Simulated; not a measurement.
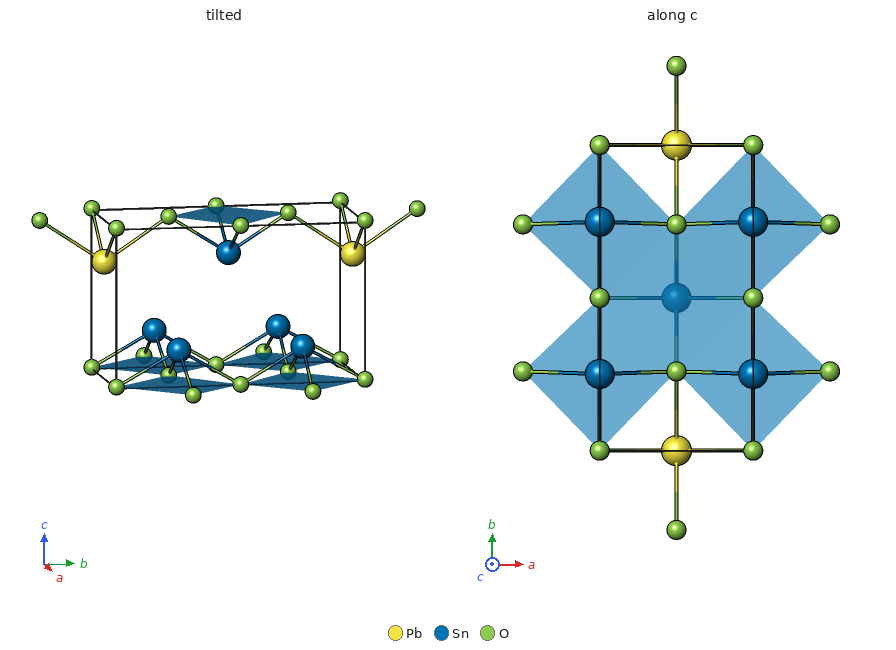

We look at a polyhedral model of the crystal slightly off an axis and along the c axis. One conventional unit cell is outlined, and atoms on its boundary appear in each equivalent place. Some neighbours outside the box are added.

Sn3PbO4, space group Pmm2 (No. 25), a = 3.842 Å, b = 7.647 Å, c = 4.858 Å, α = 90.00°, β = 90.00°, γ = 90.00°. The cell started as a structure type filled with these elements by a generator (whether the compound takes this form wasn't checked). Earlier steps of the study may have refined or changed the cell and positions. A calculation with the program used it as input.

This one geometry was computed with an electronic-structure code (DFT, plane waves, PAW) at five levels of theory: PBE, PBE0, HSE06, r2SCAN and PBE with spin-orbit coupling.

**Which level gives the highest pressure at this volume, and what does that say about its equilibrium volume?**

Highest: PBE (5.1 GPa) and PBE with spin-orbit coupling (5.0 GPa), which points to the largest equilibrium volume. Lowest, with the smallest volume: PBE0 (0.7 GPa) and HSE06 (0.7 GPa). Levels within 0.5 GPa of each other can't be told apart.

**How does the band gap change with the level of theory?**

PBE with spin-orbit coupling: a gap of 0.10 eV, indirect; PBE: a gap of 0.23 eV, indirect; r2SCAN: a gap of 0.42 eV, indirect; HSE06: a gap of 0.66 eV, indirect; PBE0: a gap of 1.29 eV, indirect.

**Collect the results in a table.**

| level | cutoff (eV) | k-mesh of the run's cell | gap (eV) | pressure (GPa) |
| --- | --- | --- | --- | --- |
| PBE | 420 | 6×4×6 | 0.23 | 5.1 |
| PBE0 | 420 | 4×2×4 | 1.29 | 0.7 |
| HSE06 | 420 | 4×2×4 | 0.66 | 0.7 |
| r2SCAN | 500 | 6×4×6 | 0.42 | 1.2 |
| PBE with spin-orbit coupling | 420 | 6×4×6 | 0.10 | 5.0 |

Gaps are taken on the k-mesh, the band path or extra points of each run.

Time and hardware: 5 timed runs behind this (inputs of 8 atoms) needed 16 to 53 s of wall time each (median 31 s), on 2 threads of AMD EPYC 7R13 (Zen 3), plus one NVIDIA H100 GPU for 3 of the runs. Of these: PBE band structure, 28 s on 2 threads; r2SCAN single point, 31 s on 2 threads; HSE06 single point, 45 s on one NVIDIA H100 GPU, with 2 threads; PBE0 single point, 53 s on one NVIDIA H100 GPU, with 2 threads. This isn't a like-for-like benchmark. The hosts were shared with other jobs. The program was a development build.
